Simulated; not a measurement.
# Stack of 1T-TaO2 under 2H-TaOS, shifted by two thirds of the diagonal in a perpendicular field

Wanted: the out-of-plane response of the stack of 1T-TaO2 under 2H-TaOS, shifted by two thirds of the diagonal. A positive field points along +c.

Program: an electronic-structure code. Level of theory: plane-wave DFT, PBE-D3(BJ), built-in PAW, in the first sound run; inputs show where later runs differ. Results are calculated unless marked as measured.

**1. Starting point**

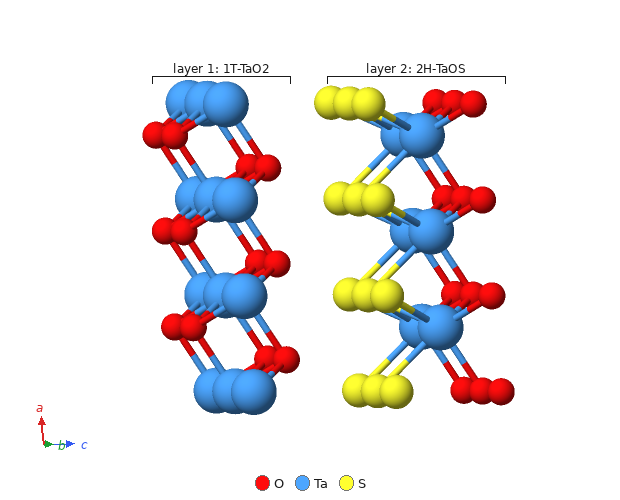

Start, viewed from the side, with the c axis across the page; oxygen red, tantalum blue, sulfur yellow. 3×2×1 cells are drawn. Bonds to atoms that aren't drawn are left out. Some periodic images of atoms are drawn too.

The cell holds 6 atoms: 3 O, 2 Ta and 1 S. Cell: a = 3.183 Å, b = 3.183 Å, c = 47.971 Å, α = 90.0°, β = 90.0°, γ = 120.0°. Regions: layer 1: 1T-TaO2, 3 atoms (2 O and 1 Ta); layer 2: 2H-TaOS, 3 atoms (1 S, 1 Ta and 1 O). Vacuum lies along c.

**2. Relaxing the slab**

The starting cell is a guess, so the in-plane lattice and the atoms are relaxed first, with the slab cut off from its images along the normal.

The input, input.yaml:

```yaml
crystal:
  lattice:
    - [3.183275, 0.0, 0.0]
    - [-1.5916375, 2.7567970172, 0.0]
    - [0.0, 0.0, 47.970746467]
  atoms:
    - { symbol: O, position: [0.6666666667, 0.3333333333, 0.411709249] }
    - { symbol: Ta, position: [0.0, 0.0, 0.437272429], spin: 1.0 }
    - { symbol: O, position: [0.3333333333, 0.6666666667, 0.4628356091] }
    - { symbol: S, position: [0.0, 0.0, 0.5243314209] }
    - { symbol: Ta, position: [0.6666666667, 0.3333333333, 0.5626837765], spin: 1.0 }
    - { symbol: O, position: [0.0, 0.0, 0.588290751] }
  periodic: [true, true, false]
magnetization:
  spin_polarized: true
kpoints:
  mp_grid: { grid: [12, 12, 1] }
hamiltonian:
  xc: pbe
  dispersion: d3bj
scf:
  occupations: { method: fermi_dirac, width: 0.05 }
  convergence: { dr2_threshold: 1.0e-09 }
relax:
  f_tol: 0.004
  max_steps: 90
  cell: {}
output:
  write_potential: true
  write_density: true
  volumetric_format: npy
```

Started as:

```
$ dft run input.yaml --threads 4 --pin off --max-ram 6144MiB --backend cpu --events-out ev --progress --plain --runs-dir out
```

Numbers of over 12 decimals in the logs are rounded to 6 here.

Log:

```text
Warning: relax.cell: scf.convergence.dr2_threshold = 1e-9 eV is looser than the 1.75866190498e-10 eV advised for a relaxation that steers and ends on the stress (1e-10 eV for each atom of the cell: 6, times the square of relax.cell.stress_2d_tol = 0.05 N/m over 18.5 Å (the atoms' height at the walk's start and 5 Å past either face), 2.707e-2 GPa, over a crystal's default 0.05). What an SCF threshold leaves in a stress goes as its square root, and in the free energy as the threshold itself, and one threshold admits the most on a small cell: [figures from the program's tests cut] Set scf.convergence.dr2_threshold to 1.75866190498e-10 eV or tighter. [rest of the remark cut]
Engine: dft, x86_64-unknown-linux-gnu
Pseudopotentials: kind: paw
Pseudopotential: O, paw, valence charge 6, recommended cutoff 420 eV (normal), O.paw
Pseudopotential: Ta, paw, valence charge 13, recommended cutoff 420 eV (normal), Ta.paw
Pseudopotential: S, paw, valence charge 6, recommended cutoff 420 eV (normal), S.paw
Functional definition: PBE
  parameter kappa = 0.804
  parameter beta = 0.066725
  exchange = pbe_x(kappa = kappa, mu = beta*pi^2/3)
  correlation = pbe_c(beta = beta)
Crystal: 6 atoms, lattice volume = 420.974 Å³
Basis set: ecut = 420 eV, 8273 PW (Γ), exchange–correlation on 48×48×648 points (8 copies of the dense FFT grid, shifted against one another)
Bands: 32, of which v1, the nominal top of the filled ones, is band 25 counted from 1 (24 counted from 0)
Symmetry: 6 space group operations
Space group: P3m1 (ITA 156), of the structure as read, at distance tolerance 7.5e-5 Å
Magnetic group: BNS 156.49 (UNI 1279), of the structure as read, at distance tolerance 7.5e-5 Å
k-points: 19 of 144 (time reversal used)
Non-local potential: O, projectors of the file, l = 0: 2, l = 1: 2, l = 2: 1
Non-local potential: Ta, projectors of the file, l = 0: 3, l = 1: 2, l = 2: 2, l = 3: 1
Non-local potential: S, projectors of the file, l = 0: 2, l = 1: 2, l = 2: 2
PAW form: soft (Blöchl's): semilocal exchange-correlation on the pseudo side does not see the compensation charge
PAW one-centre angular grid: O, 110 points (default); XC on 64 Gauss nodes
PAW one-centre angular grid: Ta, 590 points (default); XC on 64 Gauss nodes
PAW one-centre angular grid: S, 110 points (default); XC on 64 Gauss nodes
Starting moments: Σ|m| = 2 μB on 2 of 6 sites
Initial wavefunctions: pseudopotential atomic-orbital guess
Functional: x = pbe(κ = 0.804, μ = 0.219515), c = pbe(β = 0.066725)
SCF iter   1: F=—  HF=-22477.250919 eV  |F-HF|=—  |Δ(HF+E_count)|=         —  Δρ=3.29e-2 (↑3.29e-2 ↓3.02e-2)  dr2=2.79e1  dr2_m=7.86e-2  M=1.220 μB ∫|m|=1.290 μB  β_m=0.30  ethr=3.10e-3  ⟨swp⟩=12.9  Hψ=8259  notcnv=0
Mixer restart at iter 1: flushing history
preconditioner: auto → LDOS  [metal: Δε(μ)=0.033 eV  Ē_g=10.899 eV  σ=0.050 eV  W_gap=0.16  n_scr=28 (ndim 8)  ℏωp=10.6 eV  f_vac=0.756  D(μ)=3.44/eV (n_scr^D=18)]
spin=Collinear: LDOS preconditioning applied to the charge; magnetization (m = ρ↑ − ρ↓) channel mixes plain (no charge-response kernel on spin).
SCF iter   2: F=—  HF=-22474.489837 eV  |F-HF|=—  |Δ(HF+E_count)|=    2.76e0  Δρ=1.99e-2 (↑1.99e-2 ↓1.79e-2)  dr2=1.11e1  dr2_m=3.89e-2  M=1.214 μB ∫|m|=1.275 μB  β_m=0.52  ethr=3.10e-3  ⟨swp⟩=4.1  Hψ=2902  notcnv=0  defer=44
SCF iter   3: F=—  HF=-22473.130671 eV  |F-HF|=—  |Δ(HF+E_count)|=    1.36e0  Δρ=3.86e-3 (↑3.73e-3 ↓3.86e-3)  dr2=1.48e-1  dr2_m=4.53e-3  M=1.157 μB ∫|m|=1.195 μB  β_m=0.62  ethr=3.10e-3  ⟨swp⟩=5.0  Hψ=3507  notcnv=0  defer=46
SCF iter   4: F=—  HF=-22473.176351 eV  |F-HF|=—  |Δ(HF+E_count)|=         —  Δρ=1.95e-3 (↑1.95e-3 ↓1.38e-3)  dr2=3.48e-2  dr2_m=7.46e-3  M=0.991 μB ∫|m|=1.014 μB  β_m=0.62  ethr=2.97e-4  ⟨swp⟩=4.3  Hψ=3067  notcnv=0  defer=48
SCF iter   5: F=—  HF=-22473.182087 eV  |F-HF|=—  |Δ(HF+E_count)|=   5.74e-3  Δρ=9.35e-4 (↑9.35e-4 ↓9.14e-4)  dr2=3.22e-3  dr2_m=2.88e-3  M=0.957 μB ∫|m|=0.974 μB  β_m=0.81  ethr=6.95e-5  ⟨swp⟩=3.3  Hψ=2296  notcnv=0  defer=46
SCF iter   6: F=—  HF=-22473.185822 eV  |F-HF|=—  |Δ(HF+E_count)|=   3.74e-3  Δρ=4.57e-4 (↑3.29e-4 ↓4.57e-4)  dr2=4.60e-3  dr2_m=5.23e-4  M=0.896 μB ∫|m|=0.909 μB  β_m=0.85  ethr=6.44e-6  ⟨swp⟩=3.2  Hψ=2877  notcnv=0  defer=46
SCF iter   7: F=—  HF=-22473.186335 eV  |F-HF|=—  |Δ(HF+E_count)|=   5.13e-4  Δρ=2.90e-4 (↑2.48e-4 ↓2.90e-4)  dr2=6.28e-4  dr2_m=2.65e-4  M=0.864 μB ∫|m|=0.876 μB  β_m=0.93  ethr=6.44e-6  ⟨swp⟩=2.7  Hψ=1867  notcnv=0  defer=44
SCF iter   8: F=—  HF=-22473.186810 eV  |F-HF|=—  |Δ(HF+E_count)|=   4.75e-4  Δρ=1.81e-4 (↑1.81e-4 ↓1.39e-4)  dr2=3.95e-4  dr2_m=6.91e-5  M=0.806 μB ∫|m|=0.817 μB  β_m=0.86  ethr=1.26e-6  ⟨swp⟩=3.1  Hψ=2714  notcnv=0  defer=44
SCF iter   9: F=—  HF=-22473.186842 eV  |F-HF|=—  |Δ(HF+E_count)|=   3.15e-5  Δρ=9.02e-5 (↑9.02e-5 ↓8.53e-5)  dr2=6.01e-5  dr2_m=2.68e-5  M=0.781 μB ∫|m|=0.792 μB  β_m=0.93  ethr=7.91e-7  ⟨swp⟩=2.9  Hψ=2451  notcnv=0  defer=44
SCF iter  10: F=—  HF=-22473.186914 eV  |F-HF|=—  |Δ(HF+E_count)|=   7.24e-5  Δρ=4.47e-5 (↑4.47e-5 ↓3.62e-5)  dr2=1.16e-4  dr2_m=3.94e-6  M=0.752 μB ∫|m|=0.763 μB  β_m=0.93  ethr=1.20e-7  ⟨swp⟩=3.3  Hψ=2830  notcnv=0  defer=45
SCF iter  11: F=—  HF=-22473.186919 eV  |F-HF|=—  |Δ(HF+E_count)|=   5.14e-6  Δρ=1.99e-5 (↑1.99e-5 ↓1.52e-5)  dr2=1.34e-5  dr2_m=3.95e-7  M=0.745 μB ∫|m|=0.756 μB  β_m=0.81  ethr=1.20e-7  ⟨swp⟩=2.9  Hψ=2120  notcnv=0  defer=45
SCF iter  12: F=—  HF=-22473.186920 eV  |F-HF|=—  |Δ(HF+E_count)|=   7.71e-7  Δρ=5.49e-6 (↑4.42e-6 ↓5.49e-6)  dr2=3.57e-7  dr2_m=2.23e-8  M=0.742 μB ∫|m|=0.754 μB  β_m=0.71  ethr=2.68e-8  ⟨swp⟩=3.1  Hψ=2463  notcnv=0  defer=44
SCF iter  13: F=—  HF=-22473.186920 eV  |F-HF|=—  |Δ(HF+E_count)|=   1.73e-7  Δρ=1.83e-6 (↑1.83e-6 ↓1.66e-6)  dr2=9.25e-8  dr2_m=7.85e-9  M=0.742 μB ∫|m|=0.754 μB  β_m=0.77  ethr=7.14e-10  ⟨swp⟩=3.8  Hψ=3038  notcnv=0  defer=44
SCF iter  14: F=—  HF=-22473.186920 eV  |F-HF|=—  |Δ(HF+E_count)|=   8.76e-8  Δρ=7.30e-7 (↑6.40e-7 ↓7.30e-7)  dr2=1.59e-8  dr2_m=1.36e-9  M=0.743 μB ∫|m|=0.754 μB  β_m=0.89  ethr=1.85e-10  ⟨swp⟩=3.1  Hψ=2273  notcnv=0  defer=44
SCF iter  15: F=—  HF=-22473.186920 eV  |F-HF|=—  |Δ(HF+E_count)|=   4.93e-8  Δρ=2.98e-7 (↑2.98e-7 ↓2.41e-7)  dr2=2.15e-9  dr2_m=1.81e-10  M=0.743 μB ∫|m|=0.754 μB  β_m=0.81  ethr=3.17e-11  ⟨swp⟩=3.2  Hψ=2509  notcnv=0  defer=44
SCF iter  16: F=-22473.186920 eV  HF=-22473.186920 eV  |F-HF|=4.66e-10  |Δ(HF+E_count)|=   1.64e-9  Δρ=9.39e-8 (↑4.63e-8 ↓9.39e-8)  dr2=7.30e-10  dr2_m=1.13e-11  M=0.743 μB ∫|m|=0.754 μB  ethr=2.00e-12  ⟨swp⟩=9.7  Hψ=10426  notcnv=0
[...]
relax step   6: F+E_penalty+E_count = -22474.50898862 eV  Δ(F+E_penalty+E_count) = +2.600e-5 eV  max|allowed force component| = 9.168e-3 eV/Å  Δτ_max = 0.0011 Å  P = +0.001 N/m  Ω = 399.171 Å³  energy of the carried Pulay correction = +1.306e-2 eV  fix = [c, alpha, beta]  reactions: c +0.000 N/m  (11 SCF iters, accepted)
[...]
relax step   7: F+E_penalty+E_count = -22474.50898537 eV  Δ(F+E_penalty+E_count) = +3.249e-6 eV  max|allowed force component| = 4.117e-4 eV/Å  Δτ_max = 0.0007 Å  P = +0.001 N/m  Ω = 399.179 Å³  energy of the carried Pulay correction = +1.305e-2 eV  fix = [c, alpha, beta]  reactions: c +0.000 N/m  (8 SCF iters, accepted)
[...]
relax step   8: F+E_penalty+E_count = -22474.49980452 eV  Δ(F+E_penalty+E_count) = +9.181e-3 eV  max|allowed force component| = 8.645e-4 eV/Å  Δτ_max = 0.0000 Å  P = -0.255 N/m  Ω = 399.179 Å³  fix = [c, alpha, beta]  reactions: c -0.000 N/m  stress off target by 2.55e-1 N/m on what of the cell is left free  SCF on the basis re-selected at this cell (its energy is not comparable with the rows above)  (7 SCF iters)
[...]
relax step   9: F+E_penalty+E_count = -22474.50024603 eV  Δ(F+E_penalty+E_count) = -4.415e-4 eV  max|allowed force component| = 1.304e-3 eV/Å  Δτ_max = 0.0029 Å  P = -0.001 N/m  Ω = 398.609 Å³  energy of the carried Pulay correction = +3.458e-4 eV  fix = [c, alpha, beta]  reactions: c -0.000 N/m  (9 SCF iters, accepted)
iter 1 solved again at ethr=1.22e-7 eV; its pass at ethr=3.10e-3 eV (dr2=6.11e-5 eV) is discarded
SCF iter   1: F=—  HF=-22474.499715 eV  |F-HF|=—  |Δ(HF+E_count)|=         —  Δρ=2.49e-6 (↑2.49e-6 ↓2.40e-6)  dr2=1.71e-8  dr2_m=6.30e-11  M=0.900 μB ∫|m|=0.907 μB  β_m=0.65  ethr=1.22e-7  ⟨swp⟩=6.9  Hψ=16211  notcnv=0
eigensolver tolerance schedule: the retry pair's looser diagonalisation over-reported the residual by 3571.12 of it (diagonalisation noise at 0.16 of the residual, at the tolerance the schedule requests for it); recorded, not acted on — ethr = c·dr2/N_el stays at c = 1.0e-1
preconditioner: auto → LDOS  [metal: Δε(μ)=0.066 eV  Ē_g=10.686 eV  σ=0.050 eV  W_gap=0.32  n_scr=26 (ndim 8)  ℏωp=10.8 eV  f_vac=0.777  D(μ)=4.27/eV (n_scr^D=20)]
spin=Collinear: LDOS preconditioning applied to the charge; magnetization (m = ρ↑ − ρ↓) channel mixes plain (no charge-response kernel on spin).
SCF iter   2: F=—  HF=-22474.499906 eV  |F-HF|=—  |Δ(HF+E_count)|=   1.91e-4  Δρ=9.14e-7 (↑9.14e-7 ↓8.76e-7)  dr2=5.64e-9  dr2_m=2.34e-11  M=0.900 μB ∫|m|=0.907 μB  β_m=0.50  ethr=3.42e-11  ⟨swp⟩=6.4  Hψ=5125  notcnv=0
SCF iter   3: F=—  HF=-22474.499906 eV  |F-HF|=—  |Δ(HF+E_count)|=   2.04e-8  Δρ=4.64e-7 (↑4.64e-7 ↓4.47e-7)  dr2=8.48e-10  dr2_m=5.70e-12  M=0.900 μB ∫|m|=0.907 μB  β_m=0.66  ethr=1.13e-11  ⟨swp⟩=3.2  Hψ=2209  notcnv=0
SCF iter   4: F=-22474.499906 eV  HF=-22474.499906 eV  |F-HF|=1.91e-9  |Δ(HF+E_count)|=  1.16e-10  Δρ=6.88e-8 (↑6.88e-8 ↓6.26e-8)  dr2=6.21e-11  dr2_m=2.89e-13  M=0.900 μB ∫|m|=0.907 μB  ethr=1.70e-12  ⟨swp⟩=16.6  Hψ=12004  notcnv=0
SCF 10 converged in 4 iterations: F = -22474.499906 eV  dr2 = 6.21e-11
relax step  10: F+E_penalty+E_count = -22474.49990606 eV  Δ(F+E_penalty+E_count) = +3.400e-4 eV  max|allowed force component| = 1.292e-3 eV/Å  Δτ_max = 0.0000 Å  P = -0.006 N/m  Ω = 398.609 Å³  fix = [c, alpha, beta]  reactions: c -0.000 N/m  stress off target by 5.52e-3 N/m on what of the cell is left free  SCF on the basis re-selected at this cell (its energy is not comparable with the rows above)  (4 SCF iters)
basis re-selected at this cell: Δ(F+E_penalty+E_count) = +3.400e-4 eV, ΔP = -0.005 N/m vs the last step (what re-selecting the basis moved, of the pressure what is left beyond the Pulay correction that the steps carried, after the strain that the cell walked since its last selection, with what the two solves' SCF thresholds leave and, on support functions, any second-order correction that the steps lacked; it is no m [...]
WARN: The output density's exchange-correlation potential varies sharply where the density is thin. Do not read a vacuum level from v_tot or v_xc, or from such a field of the output density. On a cell that repeats whose density bears no net charge and no dipole along the vacuum's axis use v_es (v_loc + v_h of the components); under efield.dipole_correction with no amplitude use v_es + v_field, which holds any externa [...]
SCF converged after 4 iterations
Magnetization: 0.8998 μB (25.4499 up, 24.5501 down)
Absolute magnetization: 0.9070 μB (∫|ρ↑−ρ↓|, with the PAW one-centre terms)
Spin contamination: 0.0036 ħ² per cell (⟨S²⟩ above its minimum at these occupations)
Per-site moments (μB) at R_I (Å): [(0.018982, 0.863095), (0.137516, 0.858143), (0.018615, 0.858143), (0.019455, 1.009114), (0.166111, 0.863480), (0.062096, 0.863480)]
Free energy (F): -22474.499906 eV
Harris-Foulkes:  -22474.499906 eV  (|F-HF|=1.91e-9)
Internal energy: -22474.464910 eV  (E = F + TS)
E sigma→0 (E₀):  -22474.482408 eV
Entropy (-TS):   -0.034996 eV (-5.833 meV/atom)
Fermi energy:    -5.375703 eV
--- Per-component energies (eV) ---
  E_band       = -1242.871286
  E_kinetic    = 1364.237914
  E_local      = -239978.723462  (includes V_loc(G=0)·N_el)
  E_nonlocal   = 200.508176
  E_hartree    = 119143.308797
  E_xc         = -755.486054
  E_vxc        = -778.042928  (∫ρ·V_xc dr)
  E_paw        = -17867.291511  (= ΣΔE_a)
  E_vpaw       = -337.476422  (= ΣTr[D̂ρ^β])
  E_aug_tail   = 0.007691  (compensation charges beyond the density's cutoff)
  E_ewald      = 115420.311218
  E_disp       = -1.337680  (pairwise vdW)
  E_smearing   = -0.034996  (= −TS)
  E_closure    = -0.000000  (closes the sum)
  Σ components = -22474.499906   (vs F -22474.499906, Δ=0.00e0)
--- Forces (eV/Å), atoms counted from 1 ---
  atom   1  O      0.00000000     0.00000000     0.00041166
  atom   2  Ta     0.00000000    -0.00000000    -0.00129114
  atom   3  O      0.00000000    -0.00000000     0.00041661
  atom   4  S      0.00000000    -0.00000000    -0.00112996
  atom   5  Ta     0.00000000    -0.00000000     0.00062912
  atom   6  O      0.00000000    -0.00000000     0.00096667
  max |Σ_I F_I| component: 2.95e-6 eV/Å
--- 2D stress c σ (N/m, compression-positive) ---
       -0.005517       0.000000       0.000000
        0.000000      -0.005517      -0.000000
        0.000000      -0.000000      -0.000000
  P = ½ c Tr σ = -0.0055 N/m
--- Band table (eV; the first three rows and the last of 38) ---
  k-point 0 ↑: bands = [... 21 lower, -8.0735, -6.6483, -6.6483, -5.5220, -5.5220, -4.3225, -3.8942, -2.3977, ... 3 higher]
  k-point 1 ↑: bands = [... 21 lower, -8.0266, -6.9902, -6.7462, -5.5191, -5.3271, -4.4240, -3.8396, -2.3188, ... 3 higher]
  k-point 2 ↑: bands = [... 21 lower, -8.2336, -7.5107, -6.9438, -5.5708, -4.9032, -4.8516, -3.7607, -2.3612, ... 3 higher]
  k-point 18 ↓: bands = [... 21 lower, -9.8348, -9.0010, -7.7144, -4.9882, -4.7018, -3.8900, -3.8123, -2.4821, ... 3 higher]
  the weakly bound empty levels are not read free of the cell's end (no_gap_told)
--- Relaxed structure (8 steps of the walk, 8 accepted, 2 SCFs on fresh bases) ---
  F+E_penalty+E_count = -22474.49990606 eV   max|allowed force component| = 1.292e-3 eV/Å   (the final SCF, on the basis selected at the relaxed cell)
  cell:  # Å, volume = 398.6086 Å³
    - [3.097560, 0, 0]
    - [-1.548780, 2.682566, 0]
    - [0, 0, 47.970746467]
  atoms:
    - { symbol: O, position: [0.666667, 0.333333, 0.419636] }
    - { symbol: Ta, position: [-1.6892396761649774e-17, -9.1131707493639e-18, 0.442277] }
    - { symbol: O, position: [0.333333, 0.666667, 0.464432] }
    - { symbol: S, position: [-1.8985296891868654e-17, -1.3298971009801632e-17, 0.522836] }
    - { symbol: Ta, position: [0.666667, 0.333333, 0.557632] }
    - { symbol: O, position: [-2.107311534635374e-17, -1.7474607918771816e-17, 0.580311] }
```

Run time: 2 min. Hardware: 4 threads of Intel Xeon Platinum 8488C (Sapphire Rapids), shared host; peak memory 1.1 GiB.

The steps of the relaxation:

| step | energy less that of the first step (eV) | largest force component (eV/Å) | volume (Å³) |
| --- | --- | --- | --- |
| 1 | 0.0000 | 2.9603 | 420.97 |
| 2 | -1.1965 | 0.9686 | 410.70 |
| 3 | -1.3043 | 0.3088 | 393.36 |
| 4 | -1.3127 | 0.2398 | 398.69 |
| 5 | -1.3221 | 0.0145 | 399.12 |
| 6 | -1.3221 | 0.0092 | 399.17 |
| 7 | -1.3221 | 0.0004 | 399.18 |
| 8* | -1.3129 | 0.0009 | 399.18 |
| 9 | -1.3133 | 0.0013 | 398.61 |
| 10* | -1.3130 | 0.0013 | 398.61 |

Relaxation steps marked * repeat the geometry before them on a plane-wave basis chosen anew for their cell, so energy and pressure can jump there.

The run keeps the 6 symmetry operations that it works with, so distortions that break them were not tested.

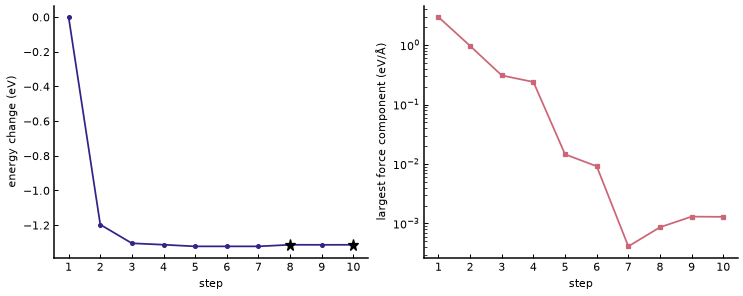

Energy and largest force along the relaxation. Stars mark steps on a basis chosen anew.

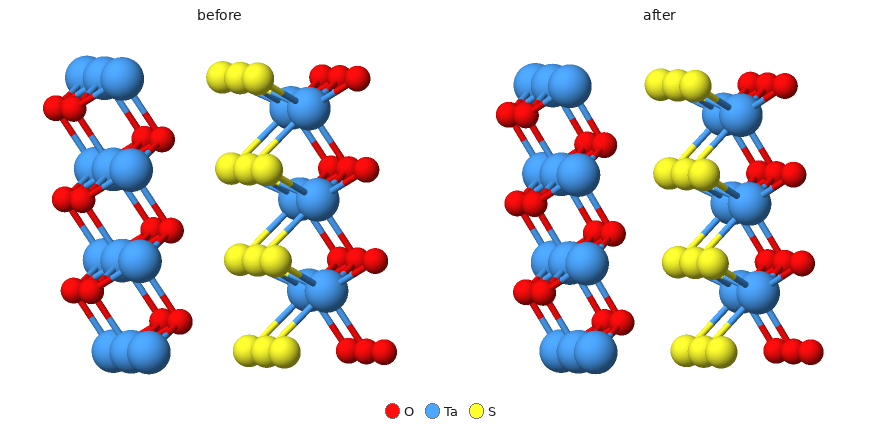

Before and after, at one scale. Bonds to atoms that aren't drawn are left out.

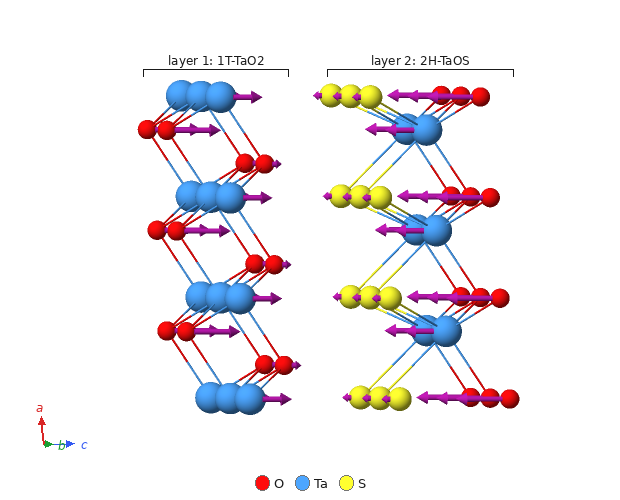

Displacements in the relaxation, exaggerated, measured against the changing cell; the longest in the cell stands for 0.38 Å. Bonds to atoms that aren't drawn are left out. 3×2×1 cells are drawn. Some periodic images of atoms are drawn too.

| cell as run | before | after | change |
| --- | --- | --- | --- |
| a (Å) | 3.183 | 3.098 | -2.7 % |
| b (Å) | 3.183 | 3.098 | -2.7 % |

The atoms that moved most (Å, along periodic axes as changes of fractional coordinates times the final cell, across vacuum about the mean position):

| atom | dx | dy | dz | length |
| --- | --- | --- | --- | --- |
| O6 | 0.000 | 0.000 | -0.383 | 0.383 |
| O1 | 0.000 | 0.000 | 0.380 | 0.380 |
| Ta5 | 0.000 | 0.000 | -0.242 | 0.242 |
| Ta2 | 0.000 | 0.000 | 0.240 | 0.240 |
| O3 | 0.000 | 0.000 | 0.077 | 0.077 |
| S4 | 0.000 | 0.000 | -0.072 | 0.072 |

Final coordinates:

```xyz
6
Lattice="3.0976 0.0000 0.0000 -1.5488 2.6826 0.0000 0.0000 0.0000 47.9707" Properties=species:S:1:pos:R:3
O     1.5488    0.8942   20.1302
Ta    0.0000    0.0000   21.2163
O     0.0000    1.7884   22.2792
S     0.0000    0.0000   25.0808
Ta    1.5488    0.8942   26.7500
O     0.0000    0.0000   27.8379
```

Numbers from this step:

- energy at zero smearing: -22474.4824 eV
- total moment: 0.8998 μB
- site moments: 0.01898, 0.1375, 0.01862, 0.01946, 0.1661, 0.06210 μB

Site moment by atom:

| atom | site moment (μB) |
| --- | --- |
| O1 | 0.019 |
| Ta2 | 0.138 |
| O3 | 0.019 |
| S4 | 0.019 |
| Ta5 | 0.166 |
| O6 | 0.062 |

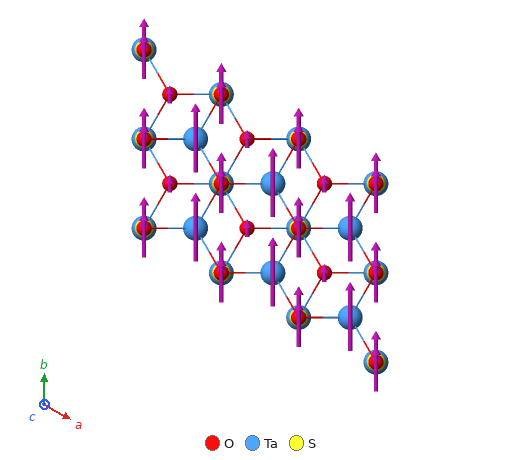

Site moment as arrows, the longest 0.166 μB. Up and down stand for the sign. Arrows give size and sign along the axis of quantisation, drawn up and down the page. Each arrow also spans its atom, so small moments look longer than they are. Bonds to atoms that aren't drawn are left out. 3×2×1 cells are drawn. Some periodic images of atoms are drawn too.

The lattice constant a goes from 3.183 to 3.098 Å.

[end of part 1 of 4]

[Logs are printed without paths, hosts, clocks, repeated set-up lines and the standing remarks that a program may print on its own settings, such as how far it seeks lower states.]

[Hosts, paths, dates, database ids (printed as entryN), source tags and the programs' standing remarks are cut or masked in the printed files.]

[Maps of the electrostatic potential energy from the program leave out the sawtooth potential of an applied field or a dipole correction, so their vacuum need not be flat; planar profiles and work functions include it.]
